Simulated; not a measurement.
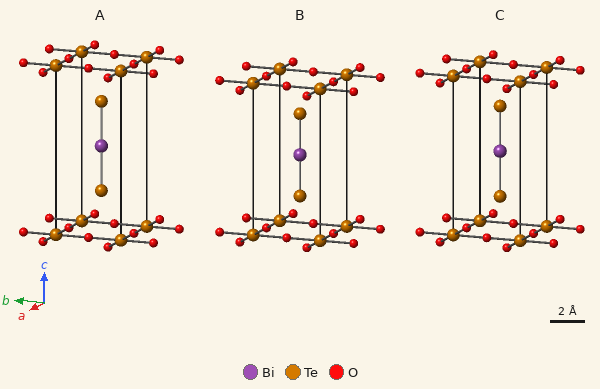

3 geometries from one relaxation of crystalline BiTe₃O₂ (a generated structure, set up in P4/mmm) (coarse preliminary run), in shuffled order. A ball-and-stick model of the cell of the calculation, seen from a free direction.

Computed with DFT PBE, scalar-relativistic, plane waves, PAW. (plane-wave cutoff 420 eV; k-point mesh 4 × 4 × 2; occupations gaussian; smearing width 0.1 eV; no spin polarisation; cell and atoms relaxed; force threshold 0.04 eV/Å; at most 70 steps)

Q: Order the frames from highest to lowest energy.

A: B, C, A. They are steps 0, 1, 7, at +107 meV per atom, +31.6 meV per atom relative to the last. The energy falls by 107 meV per atom in 5 accepted moves (7 points after the start). Largest force component: 1.9 eV/Å at the start, 0.016 eV/Å at the end. Pressure: 4.36 GPa at the start and 0.04 GPa at the end. At 2 points the geometry stayed and the basis and grid were re-selected for the new cell (energy shift of 5.1 meV per atom at most each time). The largest moves relative to the cell, 0.078 Å, are those of Te atoms. Bi and O stay in place. Cell: a = b 4.291 → 4.162 Å (−3.0 %), c 9.241 → 10.306 Å (+11.5 %). Volume +4.9 %. Near-neighbour distances that change, for instance: Bi–Te 2.508 → 2.719 Å, O–Te 2.146 → 2.081 Å. The space group stays P4/mmm (No. 123).

Limits of the set-up: layers or molecules are held without a dispersion correction, so their spacing is unreliable.

Cost: the PBE cell relaxation behind this (6 atoms in its input) needed 93 s on one thread of Intel Xeon at 2.5 GHz (Skylake/Cascade Lake), with a peak memory of 0.48 GiB. The command was `dft run input.yaml --threads 1 --pin off --max-ram 2560MiB --backend cpu --events-out ev --progress --plain --runs-dir out`. The host was shared, and the program was a development build.
